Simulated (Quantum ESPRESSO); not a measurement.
# Band gap under strain: alpha-Ga₂S₃ ferroelectric layer monolayer

Runs of an alpha-Ga₂S₃ ferroelectric layer monolayer, by PBE in Quantum ESPRESSO; each point is a run of its own.

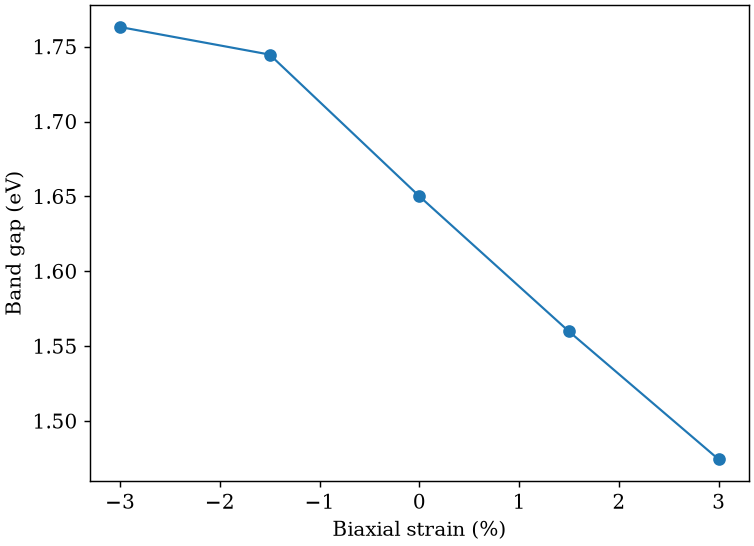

The gap is 1.65 eV in the starting cell, from which the strain counts, 1.76 eV at −3 % and 1.47 eV at +3 %. The gaps are taken between the mesh's k-points, so a finer mesh can make them a little smaller.

| Biaxial strain (%) | Band gap (eV) |
| --- | --- |
| −3 | 1.76 |
| −1.5 | 1.74 |
| 0 | 1.65 |
| 1.5 | 1.56 |
| 3 | 1.47 |

Unless a measurement is named, the values are calculated.

Cost of the run (Quantum ESPRESSO, whole script of 5 runs, PBE, Ga2S3, k-mesh 12×12×1, cutoff 40 Ry): 7.7 min of wall time on 2 MPI ranks of Intel Xeon 6975P-C (Granite Rapids), shared host.

[This study's Quantum ESPRESSO runs used version 7.5.]
